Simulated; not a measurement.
C2H7FSi: several calculations on one system

### Relaxation

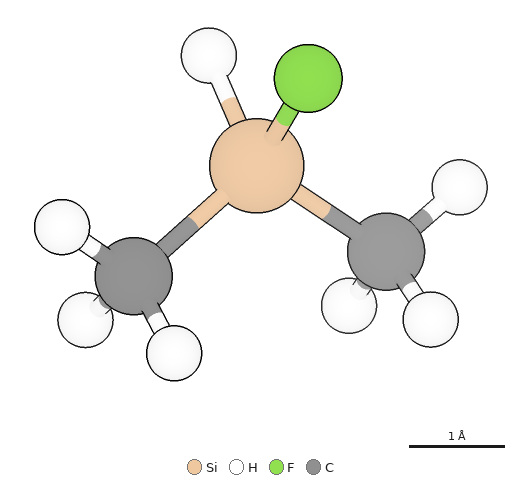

Starting structure of C2H7FSi. A ball-and-stick model, seen at a tilt.

The run was meant to prepare an end point of a later path (reaction) calculation, from a guessed geometry; whether the relaxed structure still is that end point isn't judged here.

These are results of an electronic-structure code, RKS LDA/6-31G*, not measurements.

Input
```yaml
crystal:
  periodic: [false, false, false]
  atoms:
    - { symbol: Si, position_ang: [0.049603, -0.001375, 0.078529] }
    - { symbol: H, position_ang: [0.356164, -0.098702, 1.501713] }
    - { symbol: F, position_ang: [1.603772, 0.101565, -0.261308] }
    - { symbol: C, position_ang: [-0.867555, 1.524622, -0.442809] }
    - { symbol: H, position_ang: [-1.925795, 1.463512, -0.126458] }
    - { symbol: H, position_ang: [-0.429931, 2.438704, -0.006388] }
    - { symbol: H, position_ang: [-0.856297, 1.629428, -1.543762] }
    - { symbol: C, position_ang: [-0.71975, -1.522928, -0.654694] }
    - { symbol: H, position_ang: [-1.725501, -1.682904, -0.221948] }
    - { symbol: H, position_ang: [-0.845378, -1.431796, -1.750217] }
    - { symbol: H, position_ang: [-0.114833, -2.420226, -0.443058] }
basis:
  gaussian: { orbitals: "6-31G*" }
hamiltonian:
  xc: lda
relax:
  f_tol: 0.03
  max_steps: 50
```

Run as
```bash
dft run input.yaml --threads 2 --pin off --max-ram 3072MiB --backend cpu --events-out ev --progress --plain --runs-dir out
```

Q: Where does the relaxation end?

A: The largest move after the best rigid fit is that of H2, 0.21 Å. By element the largest moves are H 0.21 Å, F 0.20 Å, Si 0.04 Å, C 0.03 Å. Some distances before and after: Si1–H2 1.459 → 1.507 Å, Si1–F3 1.594 → 1.619 Å. Among the angles between lasting bonds that change: H2–Si1–F3 90.4° → 106.9°, H2–Si1–C4 115.6° → 110.6°, H2–Si1–C8 114.7° → 110.5°. After 3 accepted moves (4 points after the start) the energy has fallen by 24.2 kJ/mol. The largest force component goes from 1.2 to 0.021 eV/Å. The line search rejected the trial step at point 2 of the run, counted from 0. Cost: 5.3 s on 2 threads of Intel(R) Xeon(R) Platinum 8488C (Sapphire Rapids), on a shared host, peak memory 0.13 GiB.

History of the run:

```
step  E − E(0), kJ/mol  largest force component, eV/Å      note
   0              0.00                         1.2148          
   1            -22.42                         0.2456          
   2             -8.57                         0.6676  rejected
   3            -24.08                         0.0440          
   4            -24.18                         0.0209
```

The structure at the end:

```xyz
11

Si    0.0877   -0.0008    0.0780
H     0.1613   -0.1060    1.5794
F     1.6099    0.1151   -0.4599
C    -0.8481    1.5205   -0.4258
H    -1.8955    1.4541   -0.0753
H    -0.4088    2.4433   -0.0083
H    -0.8685    1.6179   -1.5270
C    -0.6954   -1.5213   -0.6423
H    -1.7161   -1.6501   -0.2351
H    -0.7797   -1.4360   -1.7415
H    -0.1223   -2.4368   -0.4125
```

The end point in the same view:

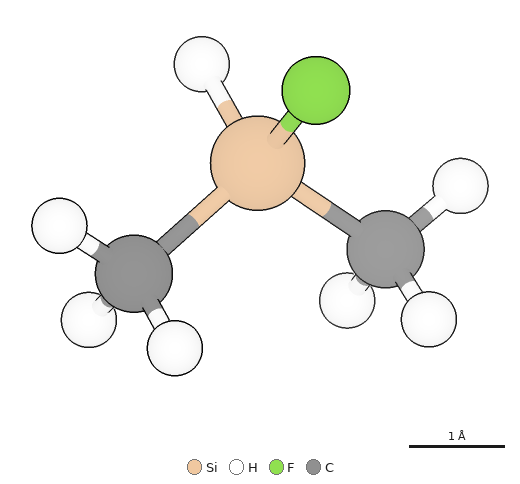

### Relaxation

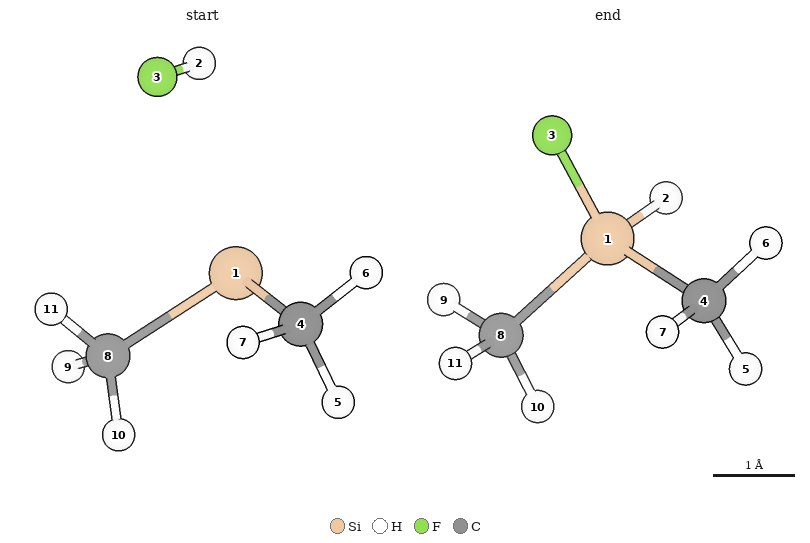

The structure of C2H7FSi before (left) and after (right) a relaxation, at one scale.

The picture is a ball-and-stick view, seen at a tilt.

The run was meant to prepare an end point of a later path (reaction) calculation, from a guessed geometry; whether the relaxed structure still is that end point isn't judged here.

These are results of RKS LDA/6-31G*, not measurements. (no spin polarisation; force threshold 0.03 eV/Å; at most 50 steps)

Summarise the run.

Over 16 geometry steps the energy falls by 89.6 kcal/mol. The largest force component goes from 0.62 to 0.027 eV/Å. H2 moves most after the best rigid fit: 2.01 Å. By element the largest moves are H 2.01 Å, Si 0.81 Å, F 0.81 Å, C 0.33 Å. Among the contacts that change: H2–F3 0.942 → 2.512 Å, Si1–F3 2.783 → 1.618 Å, Si1–H2 2.653 → 1.507 Å, Si1–C4 1.890 → 1.856 Å. New bonds form, among them: Si1–F3 (2.78 → 1.62 Å), Si1–H2 (2.65 → 1.51 Å). Bonds break, among them: H2–F3 (0.94 → 2.51 Å). Among the angles between lasting bonds that change: C4–Si1–C8 98.2° → 111.1°, Si1–C8–H11 105.8° → 111.1°, Si1–C4–H5 104.8° → 109.9°. Among other motions, groups turn about Si1–C8 by about 25°.

Limits of the set-up: the start holds two separate molecules, 2.7 Å apart at their closest, whose relative position is a soft coordinate and is computed without a dispersion correction.

### Path

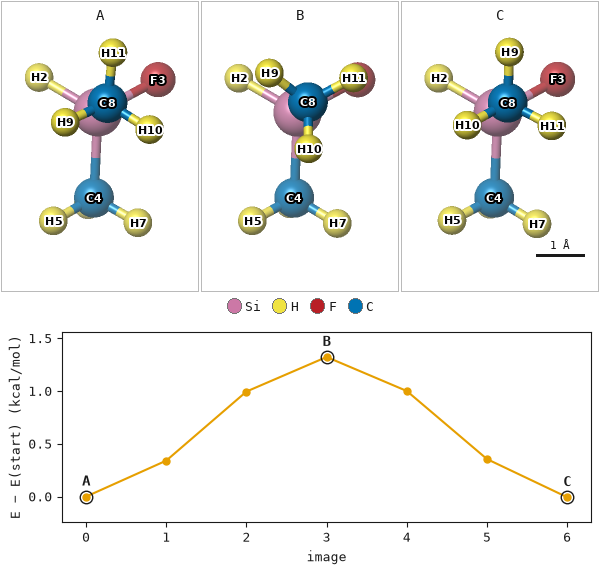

A nudged-elastic-band calculation for C2H7FSi. Images are numbered from 0 (start) to 6 (end). Frames A to C are images 0, 3, 6. A ball-and-stick model, seen from a free direction.

These are results of RKS LDA/6-31G*, not measurements. Run with 5 movable images; climbing image; force threshold 0.05 eV/Å; iteration limit 60; starting path through a guess of the saddle point.

Question: Read off the barrier and say what moves.

Answer: The two ends have the same energy, and the highest point, image 3, lies 1.32 kcal/mol above the start. No bond forms or breaks between the ends. Among the angles between lasting bonds that change up to the highest image: Si–C–H 112.3° → 110.2°. The band is converged. At the top, the vibrational analysis gives one imaginary mode (146i cm⁻¹), as a transition state must have.

The run took 47 s on 2 threads of Intel(R) Xeon(R) Platinum 8488C (Sapphire Rapids), with other jobs on the host, peak memory 0.13 GiB.
